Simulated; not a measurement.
# Dielectric response of LiF (110) films

How well do thin rocksalt LiF (110) films screen a perpendicular field?

Calculated with an electronic-structure code; plane-wave DFT, PBE, built-in PAW (set soft_1); PAW set soft_1, in the first sound run; inputs show where later runs differ.

## Step 1: The structure

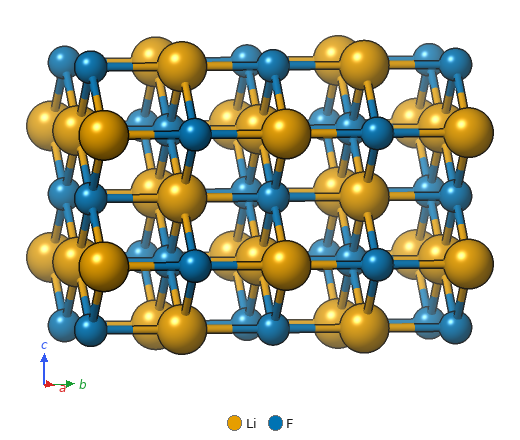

Start, viewed from the side, with the c axis up; lithium orange, fluorine blue. 2×2×1 cells are drawn. Some periodic images of atoms are drawn too.

The cell holds 10 atoms: 5 Li and 5 F. Cell: a = 2.850 Å, b = 4.030 Å, c = 23.699 Å, α = 90.0°, β = 90.0°, γ = 90.0°. It derives from LiF (rocksalt LiF). Vacuum lies along c.

## Step 2: Relaxation, 10 atoms, units 5

The structure is relaxed first, because levels and dipoles at a surface follow the positions of the outer atoms.

File input.yaml:

```yaml
crystal:
  lattice:
    - [2.84964033, 0.0, 0.0]
    - [0.0, 4.03, 0.0]
    - [0.0, 0.0, 23.6992806564]
  atoms:
    - { symbol: Li, position: [0.5, 0.5, 0.3797583619] }
    - { symbol: F, position: [0.5, 0.0, 0.3797583619] }
    - { symbol: Li, position: [0.0, 0.0, 0.4398791809] }
    - { symbol: F, position: [0.0, 0.5, 0.4398791809] }
    - { symbol: Li, position: [0.5, 0.5, 0.5] }
    - { symbol: F, position: [0.5, 0.0, 0.5] }
    - { symbol: Li, position: [0.0, 0.0, 0.5601208191] }
    - { symbol: F, position: [0.0, 0.5, 0.5601208191] }
    - { symbol: Li, position: [0.5, 0.5, 0.6202416381] }
    - { symbol: F, position: [0.5, 0.0, 0.6202416381] }
kpoints:
  mp_grid: { grid: [10, 6, 1] }
hamiltonian:
  xc: pbe
  pseudopotentials: { kind: paw, paw: { folder: soft_1 } }
scf:
  occupations: { method: fixed }
  convergence: { dr2_threshold: 1.0e-09 }
efield:
  axis: 3
  dipole_correction: true
  ramp_position: 0.97
  ramp_width: 0.06
relax:
  f_tol: 0.003
  max_steps: 100
output:
  write_potential: true
  write_density: true
  volumetric_format: npy
```

Started as:

```console
$ dft run input.yaml --threads 4 --pin off --max-ram 8192MiB --backend cpu --events-out ev --progress --plain --runs-dir out
```

Numbers of over 12 decimals in the logs are rounded to 6 here.

The program printed:

```text
Engine: dft, aarch64-unknown-linux-gnu
Pseudopotentials: kind: paw
Pseudopotential: Li, paw, valence charge 3, recommended cutoff 420 eV (normal), soft_1/Li.paw
Pseudopotential: F, paw, valence charge 7, recommended cutoff 420 eV (normal), soft_1/F.paw
Functional definition: PBE
  parameter kappa = 0.804
  parameter beta = 0.066725
  exchange = pbe_x(kappa = kappa, mu = beta*pi^2/3)
  correlation = pbe_c(beta = beta)
Crystal: 10 atoms, lattice volume = 272.164 Å³
Basis set: ecut = 420 eV, 5335 PW (Γ), exchange–correlation on 40×54×320 points (8 copies of the dense FFT grid, shifted against one another)
Bands: 35, of which v1, the nominal top of the filled ones, is band 25 counted from 1 (24 counted from 0)
Symmetry: 4 space group operations
k-points: 24 of 60
Non-local potential: Li, projectors of the file, l = 0: 3, l = 1: 2, l = 2: 1
Non-local potential: F, projectors of the file, l = 0: 2, l = 1: 2, l = 2: 1
PAW form: soft (Blöchl's): semilocal exchange-correlation on the pseudo side does not see the compensation charge
PAW one-centre angular grid: Li, 110 points (default); XC on 96 Gauss nodes
PAW one-centre angular grid: F, 110 points (default); XC on 64 Gauss nodes
Initial density: superposition of atomic densities (neutral atoms: chi_scale 0, normalization atom)
Initial wavefunctions: pseudopotential atomic-orbital guess
Functional: x = pbe(κ = 0.804, μ = 0.219515), c = pbe(β = 0.066725)
SCF iter   1: F=—  HF=-5084.031115 eV  |F-HF|=—  |Δ(HF+E_count)|=         —  Δρ=6.49e-2  dr2=1.24e1  ethr=3.10e-3  p=0.000 e·Å  D=2.10e-14 V/Å  ΔV_dip=-0.00 eV  dr2_dipole=4.19e-10  V_vac-E_F(+/−)=14.58/14.58 eV  ⟨swp⟩=5.5  Hψ=3382  notcnv=0  defer=177
efield: sawtooth ramp at fractional position 0.9700 (set: `efield.ramp_position`, or a place that a band, a saddle search or an elastic batch's reference lends), width 0.0600; the density the first Hamiltonian is built on has a dipole p = 0.000 e·Å; the dipole correction subtracts the counter field D = 2.10e-14 V/Å, which shifts the + side's vacuum level by -0.00 eV against the − side's; the planar-averaged density in the ramp window peaks in size at 7.8e-9 e/Å³
preconditioner: auto → Resta (q_TF=auto, 2.057 Å⁻¹)  ε∞=1.5  [insulator: Δε(μ)=9.037 eV  Ē_g=20.045 eV  n_scr=36 (ndim 8)  ℏωp=14.2 eV  f_vac=0.593  ε∞_Penn≈1.5  vacuum switching on, ρ_ref=2.9e-2 e/Å³]
SCF iter   2: F=—  HF=-5080.009699 eV  |F-HF|=—  |Δ(HF+E_count)|=    4.02e0  Δρ=3.28e-2  dr2=1.30e0  ethr=3.10e-3  p=0.000 e·Å  D=9.31e-6 V/Å  ΔV_dip=-0.00 eV  dr2_dipole=1.42e-10  V_vac-E_F(+/−)=8.43/8.43 eV  ⟨swp⟩=3.5  Hψ=1963  notcnv=0  defer=178  κ⁻¹=1.0e0(r=1)
SCF iter   3: F=—  HF=-5079.679063 eV  |F-HF|=—  |Δ(HF+E_count)|=   3.31e-1  Δρ=8.66e-3  dr2=2.54e-1  ethr=2.59e-3  p=0.000 e·Å  D=4.53e-6 V/Å  ΔV_dip=-0.00 eV  dr2_dipole=4.08e-11  V_vac-E_F(+/−)=8.00/8.00 eV  ⟨swp⟩=2.2  Hψ=1194  notcnv=0  defer=185
density mixer auto → msr1: gapped (density of states about μ 0.00 of a free-electron gas's, 36 screened modes)
SCF iter   4: F=—  HF=-5079.654155 eV  |F-HF|=—  |Δ(HF+E_count)|=   2.49e-2  Δρ=2.81e-3  dr2=1.39e-2  ethr=5.09e-4  p=-0.000 e·Å  D=-2.85e-7 V/Å  ΔV_dip=0.00 eV  dr2_dipole=3.47e-13  V_vac-E_F(+/−)=6.35/6.36 eV  ⟨swp⟩=2.8  Hψ=1473  notcnv=0  defer=188
SCF iter   5: F=—  HF=-5079.653219 eV  |F-HF|=—  |Δ(HF+E_count)|=   9.36e-4  Δρ=1.15e-3  dr2=2.06e-3  ethr=2.78e-5  p=0.000 e·Å  D=1.64e-8 V/Å  ΔV_dip=-0.00 eV  dr2_dipole=2.75e-13  V_vac-E_F(+/−)=6.50/6.50 eV  ⟨swp⟩=2.1  Hψ=1226  notcnv=0  defer=191
SCF iter   6: F=—  HF=-5079.653566 eV  |F-HF|=—  |Δ(HF+E_count)|=   3.46e-4  Δρ=2.87e-4  dr2=1.49e-4  ethr=4.13e-6  p=-0.000 e·Å  D=-4.93e-8 V/Å  ΔV_dip=0.00 eV  dr2_dipole=3.07e-14  V_vac-E_F(+/−)=6.48/6.48 eV  ⟨swp⟩=2.0  Hψ=1175  notcnv=0  defer=192
SCF iter   7: F=—  HF=-5079.653636 eV  |F-HF|=—  |Δ(HF+E_count)|=   7.01e-5  Δρ=8.83e-5  dr2=2.20e-5  ethr=2.97e-7  p=-0.000 e·Å  D=-2.40e-7 V/Å  ΔV_dip=0.00 eV  dr2_dipole=1.58e-13  V_vac-E_F(+/−)=6.45/6.45 eV  ⟨swp⟩=2.0  Hψ=1227  notcnv=0  defer=190
SCF iter   8: F=—  HF=-5079.653629 eV  |F-HF|=—  |Δ(HF+E_count)|=   6.66e-6  Δρ=3.17e-5  dr2=2.61e-6  ethr=4.40e-8  p=-0.000 e·Å  D=-7.33e-8 V/Å  ΔV_dip=0.00 eV  dr2_dipole=6.63e-17  V_vac-E_F(+/−)=6.46/6.46 eV  ⟨swp⟩=2.0  Hψ=1132  notcnv=0  defer=168
SCF iter   9: F=—  HF=-5079.653645 eV  |F-HF|=—  |Δ(HF+E_count)|=   1.53e-5  Δρ=4.43e-6  dr2=2.41e-8  ethr=5.23e-9  p=-0.000 e·Å  D=-5.75e-8 V/Å  ΔV_dip=0.00 eV  dr2_dipole=3.71e-16  V_vac-E_F(+/−)=6.46/6.46 eV  ⟨swp⟩=2.0  Hψ=1221  notcnv=0  defer=140
SCF iter  10: F=—  HF=-5079.653645 eV  |F-HF|=—  |Δ(HF+E_count)|=   5.03e-8  Δρ=7.41e-7  dr2=1.20e-9  ethr=4.82e-11  p=-0.000 e·Å  D=-8.00e-8 V/Å  ΔV_dip=0.00 eV  dr2_dipole=2.09e-14  V_vac-E_F(+/−)=6.46/6.46 eV  ⟨swp⟩=2.1  Hψ=1262  notcnv=0  defer=141
SCF iter  11: F=-5079.653645 eV  HF=-5079.653645 eV  |F-HF|=4.73e-11  |Δ(HF+E_count)|=   1.55e-9  Δρ=1.10e-7  dr2=2.21e-11  ethr=2.00e-12  p=0.000 e·Å  D=3.99e-8 V/Å  ΔV_dip=-0.00 eV  dr2_dipole=5.14e-15  V_vac-E_F(+/−)=6.46/6.46 eV  ⟨swp⟩=7.0  Hψ=3928  notcnv=0
SCF 1 converged in 11 iterations: F = -5079.653645 eV  dr2 = 2.21e-11
  greatest PAW one-centre occupation: 1.000 electrons in one spin orbital (limit 2), on the Li atom at site 2 (counted from 0), in its partial waves of l = 0
relax step   1: F+E_penalty+E_count = -5079.65364477 eV  Δ(F+E_penalty+E_count) = +0.000e0 eV  max|allowed force component| = 6.577e-1 eV/Å  Δτ_max = 0.0000 Å  (11 SCF iters, accepted)
Initial density: handed on by an earlier stage of this run
Initial wavefunctions: those handed on with the density
iter 1 solved again at ethr=2.77e-5 eV; its pass at ethr=3.10e-3 eV (dr2=1.38e-2 eV) is discarded
SCF iter   1: F=—  HF=-5079.730724 eV  |F-HF|=—  |Δ(HF+E_count)|=         —  Δρ=1.19e-3  dr2=1.41e-2  ethr=2.77e-5  p=0.000 e·Å  D=3.99e-8 V/Å  ΔV_dip=-0.00 eV  dr2_dipole=6.62e-14  V_vac-E_F(+/−)=6.51/6.51 eV  ⟨swp⟩=2.0  Hψ=2910  notcnv=0  defer=187
efield: sawtooth ramp at fractional position 0.9700 (set: `efield.ramp_position`, or a place that a band, a saddle search or an elastic batch's reference lends), width 0.0600; the density the first Hamiltonian is built on has a dipole p = 0.000 e·Å; the dipole correction subtracts the counter field D = 3.99e-8 V/Å, which shifts the + side's vacuum level by -0.00 eV against the − side's; the planar-averaged density in the ramp window peaks in size at 5.2e-7 e/Å³
[...]
SCF iter   7: F=—  HF=-5079.789417 eV  |F-HF|=—  |Δ(HF+E_count)|=   1.23e-7  Δρ=1.85e-6  dr2=5.28e-9  ethr=2.68e-10  p=0.000 e·Å  D=6.22e-8 V/Å  ΔV_dip=-0.00 eV  dr2_dipole=4.76e-15  V_vac-E_F(+/−)=7.14/7.14 eV  ⟨swp⟩=2.0  Hψ=1105  notcnv=0  defer=190  κ⁻¹=1.3e-6(r=6)
SCF iter   8: F=-5079.789417 eV  HF=-5079.789417 eV  |F-HF|=1.19e-9  |Δ(HF+E_count)|=   6.69e-9  Δρ=7.59e-7  dr2=7.03e-10  ethr=2.00e-12  p=0.000 e·Å  D=4.13e-8 V/Å  ΔV_dip=-0.00 eV  dr2_dipole=2.54e-14  V_vac-E_F(+/−)=7.14/7.14 eV  ⟨swp⟩=7.8  Hψ=4234  notcnv=0
SCF 3 converged in 8 iterations: F = -5079.789417 eV  dr2 = 7.03e-10
  greatest PAW one-centre occupation: 1.000 electrons in one spin orbital (limit 2), on the Li atom at site 0 (counted from 0), in its partial waves of l = 0
relax step   3: F+E_penalty+E_count = -5079.78941749 eV  Δ(F+E_penalty+E_count) = -6.035e-2 eV  max|allowed force component| = 1.182e-1 eV/Å  Δτ_max = 0.0745 Å  (8 SCF iters, accepted)
[...]
relax step   4: F+E_penalty+E_count = -5079.79448736 eV  Δ(F+E_penalty+E_count) = -5.070e-3 eV  max|allowed force component| = 3.949e-3 eV/Å  Δτ_max = 0.0297 Å  (7 SCF iters, accepted)
SCF iter   1: F=—  HF=-5079.794481 eV  |F-HF|=—  |Δ(HF+E_count)|=         —  Δρ=6.35e-5  dr2=1.54e-5  ethr=3.39e-7  p=-0.000 e·Å  D=-4.14e-8 V/Å  ΔV_dip=0.00 eV  dr2_dipole=1.75e-16  V_vac-E_F(+/−)=7.14/7.14 eV  ⟨swp⟩=2.0  Hψ=1625  notcnv=0  defer=192
efield: sawtooth ramp at fractional position 0.9700 (set: `efield.ramp_position`, or a place that a band, a saddle search or an elastic batch's reference lends), width 0.0600; the density the first Hamiltonian is built on has a dipole p = -0.000 e·Å; the dipole correction subtracts the counter field D = -4.14e-8 V/Å, which shifts the + side's vacuum level by +0.00 eV against the − side's; the planar-averaged density in the ramp window peaks in size at 1.5e-6 e/Å³
preconditioner: auto → Resta (q_TF=auto, 2.057 Å⁻¹)  ε∞=1.8  [insulator: Δε(μ)=6.065 eV  Ē_g=16.423 eV  n_scr=36 (ndim 8)  ℏωp=14.2 eV  f_vac=0.662  ε∞_Penn≈1.8  vacuum switching on, ρ_ref=2.0e-2 e/Å³]
SCF iter   2: F=—  HF=-5079.794478 eV  |F-HF|=—  |Δ(HF+E_count)|=   2.52e-6  Δρ=2.77e-5  dr2=2.55e-6  ethr=3.08e-8  p=-0.000 e·Å  D=-4.53e-8 V/Å  ΔV_dip=0.00 eV  dr2_dipole=6.37e-17  V_vac-E_F(+/−)=7.14/7.14 eV  ⟨swp⟩=2.0  Hψ=1179  notcnv=0  defer=113  κ⁻¹=1.0e0(r=1)
density mixer auto → broyden: gapped, where msr1 would fit the directions that read negative (density of states about μ 0.00 of a free-electron gas's, 36 screened modes)
SCF iter   3: F=—  HF=-5079.794495 eV  |F-HF|=—  |Δ(HF+E_count)|=   1.67e-5  Δρ=7.36e-6  dr2=7.85e-8  ethr=5.10e-9  p=-0.000 e·Å  D=-4.02e-8 V/Å  ΔV_dip=0.00 eV  dr2_dipole=2.05e-16  V_vac-E_F(+/−)=7.14/7.14 eV  ⟨swp⟩=2.0  Hψ=1061  notcnv=0  defer=91  κ⁻¹=2.5e-2(r=2)
SCF iter   4: F=—  HF=-5079.794495 eV  |F-HF|=—  |Δ(HF+E_count)|=   1.68e-8  Δρ=3.17e-6  dr2=1.52e-8  ethr=1.57e-10  p=-0.000 e·Å  D=-3.51e-8 V/Å  ΔV_dip=0.00 eV  dr2_dipole=3.81e-17  V_vac-E_F(+/−)=7.14/7.14 eV  ⟨swp⟩=2.0  Hψ=1084  notcnv=0  defer=91  κ⁻¹=4.1e-3(r=3)
SCF iter   5: F=-5079.794495 eV  HF=-5079.794495 eV  |F-HF|=2.73e-10  |Δ(HF+E_count)|=   5.63e-9  Δρ=5.41e-7  dr2=3.15e-10  ethr=2.00e-12  p=-0.000 e·Å  D=-3.11e-8 V/Å  ΔV_dip=0.00 eV  dr2_dipole=1.65e-14  V_vac-E_F(+/−)=7.14/7.14 eV  ⟨swp⟩=6.0  Hψ=4482  notcnv=0
SCF 5 converged in 5 iterations: F = -5079.794495 eV  dr2 = 3.15e-10
relax step   5: F+E_penalty+E_count = -5079.79449510 eV  Δ(F+E_penalty+E_count) = -7.744e-6 eV  max|allowed force component| = 6.105e-4 eV/Å  Δτ_max = 0.0017 Å  (5 SCF iters, accepted)
NSCF: frozen V_eff on 24 k-points
the band table was solved once a step of the walk had ended and its energy, with any forces and stress, was formed, with the checks that follow a solve (5482 applications of the Hamiltonian). They found nothing against the state; the energy, forces and stress were not computed again (output.eigenvalues in the input reference)
WARN: The output density's exchange-correlation potential varies sharply where the density is thin. Do not read a vacuum level from v_tot or v_xc, or from such a field of the output density. On a cell that repeats whose density bears no net charge and no dipole along the vacuum's axis use v_es (v_loc + v_h of the components); under efield.dipole_correction with no amplitude use v_es + v_field, which holds any externa [...]
SCF converged after 5 iterations
Stability not checked: this state was not tested for a lower state beside it, because the mixer in use, unlike msr1, does not test its closes by its own steps (another_mixer; see scf.mixing.algorithm and scf.lower_state_search)
Free energy (F): -5079.794495 eV
Harris-Foulkes:  -5079.794495 eV  (|F-HF|=2.73e-10)
Internal energy: -5079.794495 eV  (E = F + TS)
E sigma→0 (E₀):  -5079.794495 eV
Fermi energy:    -4.479704 eV
Dipole field:    D = 0.000000 V/Å  (p = 0.000000 e·Å, saw-weighted, corrected)
Work function:   Φ+ = 7.1430 eV   Φ− = 7.1431 eV
Levels:          The Fermi level and band energies are counted from a zero that moves with the ramp; work functions are not
--- Per-component energies (eV) ---
  E_band       = -890.865664
  E_kinetic    = 1078.385031
  E_local      = -41820.359070  (includes V_loc(G=0)·N_el)
  E_nonlocal   = 338.176574
  E_hartree    = 20262.225325
  E_xc         = -435.146059
  E_vxc        = -558.402692  (∫ρ·V_xc dr)
  E_paw        = -1146.163862  (= ΣΔE_a)
  E_vpaw       = -453.121646  (= ΣTr[D̂ρ^β])
  E_aug_tail   = 0.004872  (compensation charges beyond the density's cutoff)
  E_efield     = 0.000000  (sawtooth field / dipole correction)
  E_vefield    = 0.000000  (∫n·V_field dr)
  E_ewald      = 16643.082694
  E_smearing   = -0.000000  (= −TS)
  E_closure    = -0.000000  (closes the sum)
  Σ components = -5079.794495   (vs F -5079.794495, Δ=0.00e0)
--- Forces (eV/Å), atoms counted from 1 ---
  atom   1  Li     0.00000000     0.00000000    -0.00037472
  atom   2  F      0.00000000     0.00000000    -0.00061052
  atom   3  Li     0.00000000     0.00000000    -0.00000148
  atom   4  F      0.00000000     0.00000000     0.00007153
  atom   5  Li     0.00000000     0.00000000     0.00000002
  atom   6  F      0.00000000     0.00000000    -0.00000000
  atom   7  Li     0.00000000     0.00000000     0.00000159
  atom   8  F      0.00000000     0.00000000    -0.00007168
  atom   9  Li     0.00000000     0.00000000     0.00037484
  atom  10  F      0.00000000     0.00000000     0.00061041
  max |Σ_I F_I| component: 1.51e-8 eV/Å
--- Band table (eV; the first three rows and the last of 24) ---
  k-point 0: bands = [... 21 lower, -5.0735, -5.0733, -4.4806, -4.4797, 1.5786, 1.6241, 2.7999, 3.3433, ... 6 higher]
  k-point 1: bands = [... 21 lower, -5.0960, -5.0657, -4.4904, -4.4876, 1.8214, 1.8539, 3.0566, 3.5907, ... 6 higher]
  k-point 2: bands = [... 21 lower, -5.1495, -5.0728, -4.5125, -4.4997, 2.5021, 2.5172, 3.8157, 4.3084, ... 6 higher]
  k-point 23: bands = [... 21 lower, -5.3042, -5.2820, -5.2715, -4.8324, 4.7547, 5.3105, 6.3195, 7.4487, ... 6 higher]
--- Relaxed structure (5 steps of the walk, 5 accepted, 0 SCFs on fresh bases) ---
  F+E_penalty+E_count = -5079.79449510 eV   max|allowed force component| = 6.105e-4 eV/Å
  atoms:
    - { symbol: Li, position: [0.5, 0.500000, 0.385340] }
    - { symbol: F, position: [0.5, 0.0, 0.379820] }
    - { symbol: Li, position: [0.0, 0.0, 0.435449] }
    - { symbol: F, position: [0.0, 0.500000, 0.438013] }
    - { symbol: Li, position: [0.5, 0.500000, 0.500000] }
    - { symbol: F, position: [0.5, 0.0, 0.500000] }
    - { symbol: Li, position: [0.0, 0.0, 0.564551] }
    - { symbol: F, position: [0.0, 0.500000, 0.561987] }
    - { symbol: Li, position: [0.5, 0.500000, 0.614660] }
    - { symbol: F, position: [0.5, 0.0, 0.620180] }
```

The job ended after 23 s (4 threads of Arm Neoverse V1, shared host; peak memory 0.59 GiB; 83 s of CPU time).

Step by step:

```csv
step,energy less that of the first step (eV),largest force component (eV/Å)
1,0.0000,0.6577
2,-0.0754,0.3357
3,-0.1358,0.1182
4,-0.1408,0.0039
5,-0.1408,0.0006
```

Forces are held to the 4 operations that the run works with; a distortion that breaks them can't arise in this run.

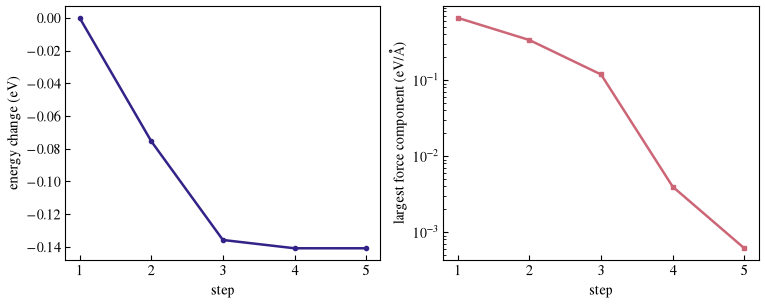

Energy and largest force along the relaxation.

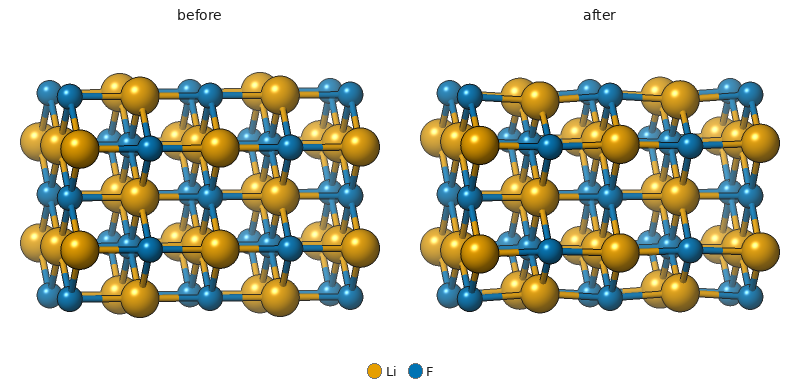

Before and after, at one scale.

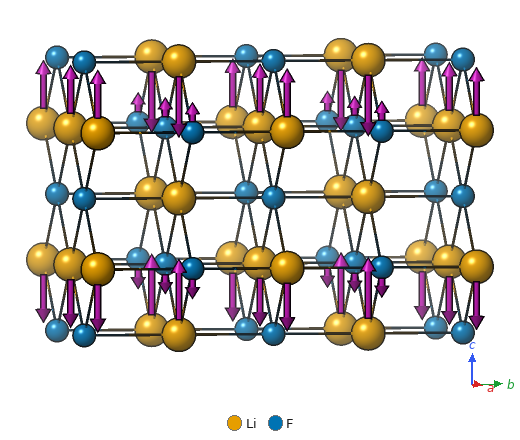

Displacements in the relaxation, exaggerated; the longest in the cell stands for 0.13 Å. 2×2×1 cells are drawn. Some periodic images of atoms are drawn too.

The atoms that moved most (Å):

```csv
atom,dx,dy,dz,length
Li1,0.000,0.000,0.132,0.132
Li9,0.000,0.000,-0.132,0.132
Li7,0.000,0.000,0.105,0.105
Li3,0.000,0.000,-0.105,0.105
F4,0.000,0.000,-0.044,0.044
F8,0.000,0.000,0.044,0.044
```

This step gave:

- gap on the k-mesh: 6.058 eV
- dipole along the normal: 1.76e-7 e·Å
- ionisation energy, upper face: 7.143 eV
- electron affinity, upper face: 1.085 eV

Running mean over 1.425 Å of the planar mean; the ramp of the sawtooth is left out. Electron's electrostatic potential energy less the highest filled level against z:

```csv
z (Å),electron's electrostatic potential energy less the highest filled level (eV)
3,7.14
4,7.14
5,7.14
6,7.14
7,7.10
8,5.65
9,0.103
10,-0.915
11,0.222
12,0.0185
13,-0.0215
14,-1.05
15,1.19
16,6.69
17,7.13
18,7.14
19,7.14
20,7.14
```

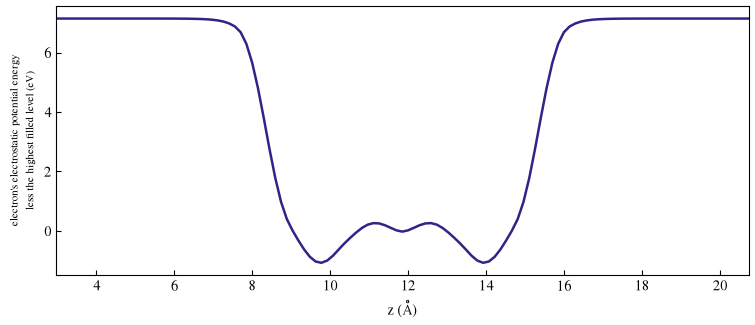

Electron's electrostatic potential energy less the highest filled level, plotted against z.

The relaxation took 5 steps and lowered the energy by 0.14 eV; the largest force on the free atoms ends at 6.1e-4 eV/Å.

The gap is 6.06 eV, with the valence edge 7.14 eV and the conduction edge 1.08 eV under the upper vacuum level.

(Part 1 of 5 ends here.)

[Logs are printed without paths, hosts, clocks, repeated set-up lines and the standing remarks that a program may print on its own settings, such as how far it seeks lower states.]

[Hosts, paths, dates, database ids (printed as entryN), source tags and the programs' standing remarks are cut or masked in the printed files.]

[Maps of the electrostatic potential energy from the program leave out the sawtooth potential of an applied field or a dipole correction, so their vacuum need not be flat; planar profiles and work functions include it.]
